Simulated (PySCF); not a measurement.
**C$_{2}$H$_{11}$NOSi$_{2}$: geometry relaxation (part 1 of 2)**

The run: geometry relaxation of C$_{2}$H$_{11}$NOSi$_{2}$. Method and program: PBE0-D3(BJ)/def2-SVP geometry optimisation, gas phase (PySCF 2.14.0).

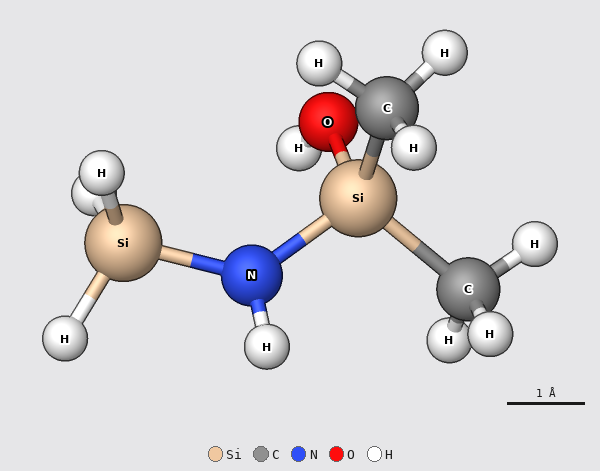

**Figure 1.** The input geometry (ball-and-stick view, seen at a tilt). Bond lengths as drawn: C–H 1.06 to 1.09 Å, C–Si 1.87 to 1.91 Å, H–N 1.03 Å, H–O 0.95 Å, H–Si 1.46 to 1.48 Å, N–Si 1.73 Å and O–Si 1.66 Å.

### The input
```
{"job": {"xc": "PBE0", "basis": "def2-SVP", "d3": "d3bj", "grid": 2, "kind": "geom", "shake": 0.01}, "charge": 0, "multiplicity": 1}
Si     0.340986    -0.107984    -0.486620
C      1.872427    -0.579849     0.470728
C     -0.146329    -1.352357    -1.845473
N     -1.062465     0.088309     0.510069
Si    -1.423353     1.304402     1.679387
O      0.693531     1.384273    -1.110689
H      2.052128     0.098848     1.305703
H      1.813847    -1.576209     0.866401
H      2.756719    -0.532675    -0.140038
H      0.668350    -1.428959    -2.559055
H     -0.292275    -2.343506    -1.414282
H     -1.026529    -1.068646    -2.359051
H     -1.660676    -0.747909     0.612157
H     -1.362402     2.611620     1.022749
H     -0.477972     1.276824     2.811891
H     -2.778416     1.048053     2.173232
H      0.022916     1.925565    -1.517020
```

The first line tells a small driver script what to run in PySCF; the rest is the geometry in Å.

Launch command:
```bash
OMP_NUM_THREADS=1 python <driver script> task.json out
```

### What the program printed
```
step   0  E = -791.08602878  max force = 0.028575
step   1  E = -791.09163228  max force = 0.006275
step   2  E = -791.09204199  max force = 0.002341
step   3  E = -791.09208749  max force = 0.000553
step   4  E = -791.09210274  max force = 0.000473
step   5  E = -791.09211655  max force = 0.000671
step   6  E = -791.09213336  max force = 0.000684
step   7  E = -791.09216216  max force = 0.000797
step   8  E = -791.09222151  max force = 0.001116
step   9  E = -791.09228020  max force = 0.002434
step  10  E = -791.09238287  max force = 0.001862
step  11  E = -791.09252714  max force = 0.000990
step  12  E = -791.09258905  max force = 0.000810
step  13  E = -791.09262461  max force = 0.000668
step  14  E = -791.09268655  max force = 0.001287
step  15  E = -791.09272772  max force = 0.001110
step  16  E = -791.09276079  max force = 0.000759
step  17  E = -791.09277937  max force = 0.000547
step  18  E = -791.09279627  max force = 0.000656
step  19  E = -791.09282211  max force = 0.000862
step  20  E = -791.09287107  max force = 0.001346
step  21  E = -791.09292351  max force = 0.001789
step  22  E = -791.09298540  max force = 0.001491
step  23  E = -791.09302034  max force = 0.000618
step  24  E = -791.09302762  max force = 0.000376
optimisation converged
```

### Trajectory as extended XYZ (Å, eV, eV/Å), 25 frames, from step=0 to step=24
```
17
Properties=species:S:1:pos:R:3:forces:R:3 step=0 energy=-21526.54730
Si    0.3410   -0.1080   -0.4866   -0.2982  -0.3583  -0.5236
C     1.8724   -0.5798    0.4707   -0.4894   0.5147  -0.1763
C    -0.1463   -1.3524   -1.8455    1.4694   0.1638   1.4637
N    -1.0625    0.0883    0.5101   -0.7605  -1.0852   0.1588
Si   -1.4233    1.3044    1.6794    0.2880  -0.2140  -0.2170
O     0.6935    1.3843   -1.1107    0.6575   0.2264   0.0393
H     2.0521    0.0988    1.3057   -0.1298   0.2728   0.2751
H     1.8138   -1.5762    0.8664   -0.1514  -0.9299   0.3824
H     2.7567   -0.5327   -0.1400    0.7056   0.0313  -0.6585
H     0.6683   -1.4290   -2.5591    0.3808  -0.0722  -0.4143
H    -0.2923   -2.3435   -1.4143   -0.1001  -0.3775   0.1271
H    -1.0265   -1.0687   -2.3590   -1.3442   0.5040  -0.7156
H    -1.6607   -0.7479    0.6122    0.4410   0.5357  -0.1809
H    -1.3624    2.6116    1.0228    0.0169   0.6200  -0.0992
H    -0.4780    1.2768    2.8119    0.2179   0.1475   0.4164
H    -2.7784    1.0480    2.1732   -0.5252  -0.0417   0.2527
H     0.0229    1.9256   -1.5170   -0.3782   0.0626  -0.1300
17
Properties=species:S:1:pos:R:3:forces:R:3 step=1 energy=-21526.69978
Si    0.2990   -0.1029   -0.5033    0.3227  -0.2416  -0.0441
C     1.8438   -0.5818    0.4250    0.0735   0.0820   0.1293
C    -0.0362   -1.3917   -1.8203   -0.2181   0.1156  -0.0737
N    -1.1102    0.0302    0.5180    0.1639   0.2293  -0.0694
Si   -1.4568    1.2809    1.6761   -0.0806   0.0887   0.1599
O     0.6440    1.4125   -1.1191   -0.0764  -0.0129   0.0103
H     2.0243    0.1082    1.2635    0.0141   0.0086   0.0300
H     1.7713   -1.6003    0.8387   -0.0600   0.0180  -0.0115
H     2.7323   -0.5472   -0.2246   -0.0330   0.0132  -0.0491
H     0.8049   -1.4624   -2.5276    0.0134   0.0426   0.0363
H    -0.1835   -2.3922   -1.3820   -0.0054   0.0266   0.0371
H    -0.9421   -1.1388   -2.3950    0.0083  -0.0595  -0.0410
H    -1.7269   -0.7702    0.5452   -0.1419  -0.1593  -0.0030
H    -1.4100    2.6465    1.0621   -0.0013  -0.0803  -0.0495
H    -0.5144    1.3169    2.8455   -0.0143  -0.0436  -0.0647
H    -2.8362    1.0376    2.2050    0.0345   0.0013  -0.0127
H    -0.0862    1.8853   -1.5300    0.0007  -0.0289   0.0159
17
Properties=species:S:1:pos:R:3:forces:R:3 step=2 energy=-21526.71093
Si    0.3186   -0.1094   -0.5017    0.1204  -0.0604   0.0256
C     1.8628   -0.5777    0.4343    0.0258   0.0379   0.0376
C    -0.0549   -1.3829   -1.8217   -0.0920   0.0520  -0.0308
N    -1.0916    0.0349    0.5172   -0.0579  -0.0450   0.0038
Si   -1.4665    1.2775    1.6757    0.0087   0.0256   0.0196
O     0.6548    1.4057   -1.1191    0.0017   0.0323  -0.0187
H     2.0473    0.1169    1.2693   -0.0201  -0.0011  -0.0214
H     1.7806   -1.5931    0.8526   -0.0145  -0.0002  -0.0021
H     2.7461   -0.5494   -0.2228   -0.0092  -0.0071  -0.0134
H     0.7830   -1.4565   -2.5317    0.0167  -0.0076   0.0047
H    -0.2072   -2.3806   -1.3794    0.0087  -0.0064   0.0069
H    -0.9619   -1.1272   -2.3935    0.0207  -0.0027   0.0111
H    -1.7113   -0.7699    0.5383    0.0020   0.0140  -0.0144
H    -1.4243    2.6326    1.0452   -0.0079  -0.0014  -0.0132
H    -0.5294    1.3152    2.8449    0.0008  -0.0080  -0.0011
H    -2.8463    1.0218    2.1917    0.0061  -0.0045  -0.0004
H    -0.0827    1.8728   -1.5224   -0.0101  -0.0175   0.0062
17
Properties=species:S:1:pos:R:3:forces:R:3 step=3 energy=-21526.71217
Si    0.3224   -0.1130   -0.4986    0.0085  -0.0284   0.0072
C     1.8646   -0.5729    0.4424    0.0077   0.0026  -0.0030
C    -0.0582   -1.3774   -1.8243   -0.0046   0.0057  -0.0133
N    -1.0939    0.0246    0.5151   -0.0180  -0.0230   0.0190
Si   -1.4609    1.2731    1.6705   -0.0043  -0.0034  -0.0066
O     0.6500    1.4052   -1.1139    0.0155   0.0257  -0.0047
H     2.0416    0.1255    1.2750   -0.0082   0.0065  -0.0096
H     1.7814   -1.5875    0.8625   -0.0002   0.0025   0.0032
H     2.7480   -0.5442   -0.2145   -0.0019  -0.0068   0.0025
H     0.7806   -1.4499   -2.5339    0.0024  -0.0144  -0.0022
H    -0.2106   -2.3768   -1.3850    0.0036  -0.0048  -0.0038
H    -0.9645   -1.1180   -2.3941    0.0065   0.0118   0.0104
H    -1.7150   -0.7792    0.5341    0.0109   0.0244  -0.0116
H    -1.4190    2.6231    1.0290   -0.0063   0.0043   0.0034
H    -0.5176    1.3112    2.8342    0.0039   0.0035   0.0028
H    -2.8384    1.0222    2.1934   -0.0033  -0.0004   0.0073
H    -0.0935    1.8644   -1.5148   -0.0121  -0.0058  -0.0009
17
Properties=species:S:1:pos:R:3:forces:R:3 step=4 energy=-21526.71259
Si    0.3270   -0.1141   -0.4986   -0.0241   0.0041   0.0069
C     1.8683   -0.5716    0.4436   -0.0014  -0.0103  -0.0129
C    -0.0589   -1.3758   -1.8257    0.0243  -0.0096   0.0025
N    -1.0905    0.0248    0.5150    0.0097  -0.0045   0.0167
Si   -1.4642    1.2711    1.6713    0.0070  -0.0104  -0.0153
O     0.6532    1.4045   -1.1153    0.0095   0.0130   0.0003
H     2.0434    0.1319    1.2719    0.0009   0.0082  -0.0012
H     1.7832   -1.5839    0.8687    0.0033   0.0040   0.0061
H     2.7518   -0.5473   -0.2133    0.0014  -0.0042   0.0048
H     0.7788   -1.4525   -2.5365   -0.0042  -0.0055  -0.0001
H    -0.2148   -2.3753   -1.3878   -0.0037  -0.0004  -0.0048
H    -0.9645   -1.1102   -2.3931   -0.0030   0.0097   0.0015
H    -1.7112   -0.7787    0.5307   -0.0093   0.0010  -0.0098
H    -1.4314    2.6218    1.0306   -0.0052   0.0036   0.0050
H    -0.5199    1.3136    2.8343    0.0025   0.0050  -0.0008
H    -2.8397    1.0125    2.1962   -0.0007  -0.0027   0.0029
H    -0.0934    1.8599   -1.5150   -0.0071  -0.0010  -0.0018
17
Properties=species:S:1:pos:R:3:forces:R:3 step=5 energy=-21526.71296
Si    0.3299   -0.1149   -0.4987   -0.0303   0.0167  -0.0018
C     1.8702   -0.5686    0.4465   -0.0087  -0.0098  -0.0126
C    -0.0572   -1.3736   -1.8285    0.0345  -0.0151   0.0127
N    -1.0892    0.0214    0.5141    0.0274  -0.0004   0.0075
Si   -1.4655    1.2665    1.6707    0.0019  -0.0084  -0.0057
O     0.6535    1.4055   -1.1148   -0.0061  -0.0065   0.0079
H     2.0421    0.1423    1.2691    0.0095   0.0050   0.0033
H     1.7837   -1.5773    0.8797    0.0019   0.0039   0.0071
H     2.7549   -0.5498   -0.2086    0.0040  -0.0005   0.0025
H     0.7801   -1.4543   -2.5394   -0.0055   0.0053   0.0001
H    -0.2184   -2.3738   -1.3939   -0.0099   0.0044  -0.0014
H    -0.9612   -1.1000   -2.3942   -0.0073   0.0019  -0.0078
H    -1.7104   -0.7816    0.5255   -0.0144  -0.0012  -0.0072
H    -1.4481    2.6181    1.0307   -0.0041   0.0007   0.0026
H    -0.5146    1.3172    2.8281    0.0030   0.0038  -0.0055
H    -2.8358    0.9980    2.2046    0.0017  -0.0035  -0.0001
H    -0.0969    1.8557   -1.5140    0.0025   0.0034  -0.0016
17
Properties=species:S:1:pos:R:3:forces:R:3 step=6 energy=-21526.71342
Si    0.3326   -0.1153   -0.4988   -0.0168   0.0236  -0.0065
C     1.8716   -0.5638    0.4506   -0.0101  -0.0020  -0.0058
C    -0.0526   -1.3704   -1.8326    0.0239  -0.0116   0.0144
N    -1.0879    0.0158    0.5127    0.0352  -0.0022  -0.0023
Si   -1.4682    1.2587    1.6698   -0.0035   0.0006   0.0079
O     0.6523    1.4079   -1.1126   -0.0231  -0.0244   0.0133
H     2.0418    0.1577    1.2645    0.0140  -0.0003   0.0043
H     1.7829   -1.5666    0.8967   -0.0011   0.0021   0.0049
H     2.7581   -0.5540   -0.2020    0.0036   0.0015  -0.0020
H     0.7852   -1.4552   -2.5422   -0.0022   0.0130   0.0010
H    -0.2228   -2.3711   -1.4028   -0.0109   0.0067   0.0032
H    -0.9535   -1.0868   -2.3987   -0.0055  -0.0080  -0.0139
H    -1.7101   -0.7863    0.5178   -0.0189  -0.0023  -0.0051
H    -1.4800    2.6108    1.0303   -0.0044  -0.0018  -0.0010
H    -0.5031    1.3254    2.8147    0.0035   0.0015  -0.0090
H    -2.8277    0.9712    2.2215    0.0037  -0.0041  -0.0021
H    -0.1016    1.8524   -1.5120    0.0126   0.0077  -0.0013
17
Properties=species:S:1:pos:R:3:forces:R:3 step=7 energy=-21526.71420
Si    0.3358   -0.1151   -0.4985    0.0076   0.0249  -0.0084
C     1.8729   -0.5550    0.4579   -0.0053   0.0104   0.0063
C    -0.0418   -1.3637   -1.8404   -0.0044   0.0007   0.0091
N    -1.0870    0.0040    0.5107    0.0359  -0.0076  -0.0111
Si   -1.4745    1.2436    1.6682   -0.0099   0.0131   0.0220
O     0.6480    1.4136   -1.1050   -0.0407  -0.0410   0.0176
H     2.0438    0.1841    1.2561    0.0150  -0.0074   0.0038
H     1.7795   -1.5467    0.9267   -0.0050  -0.0015  -0.0008
H     2.7618   -0.5623   -0.1915    0.0007   0.0024  -0.0087
H     0.7996   -1.4531   -2.5447    0.0050   0.0169   0.0034
H    -0.2282   -2.3649   -1.4189   -0.0054   0.0067   0.0088
H    -0.9355   -1.0655   -2.4112    0.0007  -0.0197  -0.0170
H    -1.7117   -0.7961    0.5042   -0.0204   0.0005  -0.0037
H    -1.5494    2.5937    1.0276   -0.0063  -0.0045  -0.0052
H    -0.4781    1.3468    2.7828    0.0042  -0.0019  -0.0123
H    -2.8084    0.9165    2.2591    0.0050  -0.0040  -0.0024
H    -0.1097    1.8506   -1.5061    0.0232   0.0118  -0.0014
17
Properties=species:S:1:pos:R:3:forces:R:3 step=8 energy=-21526.71582
Si    0.3409   -0.1137   -0.4958    0.0427   0.0200  -0.0020
C     1.8748   -0.5371    0.4727    0.0096   0.0295   0.0257
C    -0.0155   -1.3471   -1.8570   -0.0571   0.0263  -0.0077
N    -1.0867   -0.0242    0.5080    0.0328  -0.0101  -0.0153
Si   -1.4914    1.2107    1.6638   -0.0194   0.0275   0.0363
O     0.6351    1.4278   -1.0821   -0.0574  -0.0546   0.0197
H     2.0521    0.2353    1.2379    0.0114  -0.0185   0.0024
H     1.7698   -1.5051    0.9863   -0.0098  -0.0085  -0.0126
H     2.7662   -0.5816   -0.1715   -0.0054   0.0026  -0.0186
H     0.8375   -1.4425   -2.5457    0.0179   0.0161   0.0079
H    -0.2336   -2.3493   -1.4538    0.0096   0.0024   0.0168
H    -0.8913   -1.0232   -2.4426    0.0115  -0.0353  -0.0171
H    -1.7170   -0.8189    0.4763   -0.0201   0.0065  -0.0052
H    -1.7190    2.5440    1.0217   -0.0112  -0.0094  -0.0118
H    -0.4255    1.4082    2.6974    0.0055  -0.0091  -0.0175
H    -2.7528    0.7947    2.3501    0.0047  -0.0001   0.0014
H    -0.1267    1.8526   -1.4888    0.0347   0.0148  -0.0025
17
Properties=species:S:1:pos:R:3:forces:R:3 step=9 energy=-21526.71741
Si    0.3469   -0.1101   -0.4865    0.0791   0.0104   0.0141
C     1.8773   -0.5079    0.4980    0.0372   0.0524   0.0461
C     0.0350   -1.3129   -1.8850   -0.1251   0.0641  -0.0399
N    -1.0884   -0.0801    0.5064    0.0231   0.0179  -0.0117
Si   -1.5264    1.1507    1.6532   -0.0378   0.0308   0.0591
O     0.6050    1.4551   -1.0296   -0.0606  -0.0558   0.0089
H     2.0724    0.3137    1.2062    0.0016  -0.0311   0.0028
H     1.7522   -1.4329    1.0812   -0.0138  -0.0195  -0.0286
H     2.7687   -0.6158   -0.1386   -0.0141   0.0020  -0.0292
H     0.9124   -1.4127   -2.5410    0.0327   0.0079   0.0147
H    -0.2313   -2.3167   -1.5176    0.0332  -0.0079   0.0266
H    -0.8063   -0.9512   -2.5002    0.0242  -0.0517  -0.0108
H    -1.7277   -0.8643    0.4297   -0.0166   0.0055  -0.0140
H    -2.0425    2.4107    1.0257   -0.0102  -0.0251  -0.0294
H    -0.3609    1.5460    2.5037    0.0062  -0.0270  -0.0187
H    -2.6100    0.5961    2.5212   -0.0013   0.0153   0.0177
H    -0.1593    1.8625   -1.4498    0.0425   0.0118  -0.0075
17
Properties=species:S:1:pos:R:3:forces:R:3 step=10 energy=-21526.72021
Si    0.3431   -0.1083   -0.4863    0.0613   0.0036   0.0086
C     1.8775   -0.5187    0.4878    0.0207   0.0380   0.0342
C     0.0237   -1.3206   -1.8751   -0.0957   0.0468  -0.0303
N    -1.0901   -0.0639    0.5099    0.0040  -0.0179   0.0016
Si   -1.5233    1.1685    1.6573   -0.0161   0.0339   0.0252
O     0.6124    1.4503   -1.0385   -0.0367  -0.0327   0.0126
H     2.0747    0.2823    1.2180   -0.0025  -0.0221   0.0014
H     1.7580   -1.4612    1.0438   -0.0089  -0.0148  -0.0215
H     2.7648   -0.6067   -0.1578   -0.0124   0.0027  -0.0215
H     0.8991   -1.4141   -2.5353    0.0239   0.0024   0.0115
H    -0.2225   -2.3247   -1.4944    0.0282  -0.0078   0.0178
H    -0.8267   -0.9798   -2.4888    0.0180  -0.0343  -0.0023
H    -1.7276   -0.8511    0.4441   -0.0049   0.0144  -0.0168
H    -1.9717    2.4459    1.0147   -0.0142  -0.0101  -0.0104
H    -0.3749    1.5165    2.5505    0.0049  -0.0108  -0.0093
H    -2.6536    0.6481    2.4862    0.0055   0.0036   0.0052
H    -0.1457    1.8679   -1.4591    0.0249   0.0051  -0.0058
17
Properties=species:S:1:pos:R:3:forces:R:3 step=11 energy=-21526.72413
Si    0.3390   -0.1019   -0.4766    0.0275  -0.0155   0.0006
C     1.8797   -0.5221    0.4843    0.0031   0.0117   0.0157
C     0.0370   -1.3099   -1.8735   -0.0509   0.0223  -0.0210
N    -1.0954   -0.0733    0.5175   -0.0220  -0.0314   0.0317
Si   -1.5425    1.1638    1.6555    0.0070   0.0193  -0.0209
O     0.6033    1.4609   -1.0137    0.0140   0.0160   0.0078
H     2.0932    0.2655    1.2237   -0.0126  -0.0093   0.0021
H     1.7590   -1.4730    1.0257    0.0017  -0.0095  -0.0142
H     2.7563   -0.6086   -0.1763   -0.0074   0.0059  -0.0068
H     0.9259   -1.3903   -2.5179    0.0087  -0.0095   0.0042
H    -0.1951   -2.3170   -1.4912    0.0251  -0.0100   0.0046
H    -0.8084   -0.9893   -2.5038    0.0060  -0.0069   0.0140
H    -1.7347   -0.8584    0.4404    0.0098   0.0204  -0.0229
H    -2.0623    2.4074    1.0000   -0.0130   0.0037   0.0083
H    -0.3713    1.5653    2.4928    0.0016   0.0064   0.0047
H    -2.6240    0.6254    2.5366    0.0073  -0.0049   0.0001
H    -0.1429    1.8858   -1.4466   -0.0059  -0.0089  -0.0081
17
Properties=species:S:1:pos:R:3:forces:R:3 step=12 energy=-21526.72582
Si    0.3387   -0.0973   -0.4678   -0.0028  -0.0207  -0.0071
C     1.8823   -0.5222    0.4855   -0.0079  -0.0105   0.0000
C     0.0516   -1.2971   -1.8753   -0.0038  -0.0016  -0.0037
N    -1.0977   -0.0873    0.5235   -0.0116  -0.0026   0.0416
Si   -1.5600    1.1548    1.6507    0.0066  -0.0061  -0.0292
O     0.5944    1.4721   -0.9879    0.0371   0.0360   0.0002
H     2.1047    0.2581    1.2292   -0.0135  -0.0010   0.0059
H     1.7605   -1.4780    1.0183    0.0086  -0.0045  -0.0082
H     2.7518   -0.6085   -0.1847    0.0019   0.0106   0.0052
H     0.9505   -1.3681   -2.5073   -0.0047  -0.0079  -0.0052
H    -0.1707   -2.3078   -1.4959    0.0145  -0.0060  -0.0028
H    -0.7891   -0.9868   -2.5158   -0.0064   0.0066   0.0159
H    -1.7385   -0.8689    0.4297    0.0027   0.0126  -0.0196
H    -2.1703    2.3570    0.9946   -0.0047   0.0040   0.0078
H    -0.3700    1.6251    2.4220   -0.0009   0.0085   0.0039
H    -2.5760    0.5899    2.5910    0.0023  -0.0037   0.0053
H    -0.1451    1.8958   -1.4327   -0.0174  -0.0139  -0.0100
```

Timing: the PBE0-D3(BJ)/def2-SVP geometry optimisation behind this (17 atoms in its input) needed 10 min of wall time on one thread of AMD EPYC 7571, with a peak memory of 0.83 GiB. The host was shared with other jobs.
